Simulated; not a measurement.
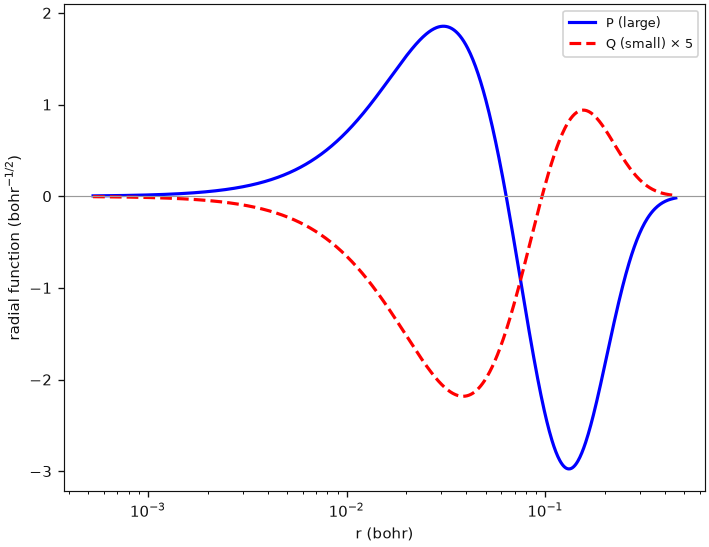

The Am⁷⁹⁺ ion in the configuration [Ne] 3s2 3p4 (open shells shared over both j by 2j + 1). Method: Dirac Kohn-Sham, PBE, spin-unpolarised, spherical densities, point nucleus; computed with the in-house radial solver.

```
Z 95
configuration [Ne] 3s2 3p4 4s0 3d0
relativity Dirac
functional pbe,pbe
spin unpolarised
j_filling average
nucleus point
c 137.035999084
```

The plot shows the large and small radial components of one occupied spinor.

### Which spinor (n, l, j) is it?

It is 3p3/2. The spinor has κ = −2: the large component has l = 1 and 1 radial node (r = 0.0636 bohr), the small one has l = 2. The small component carries 1.1 % of the norm; ⟨r⟩ = 0.138 bohr and the eigenvalue is −10.77 keV. The nodes of P give n − l − 1 and its extent picks the shell; Q has as many nodes as P for κ < 0 and one more for κ > 0.

The run behind this took 0.12 s of wall time on one thread (processor not recorded).
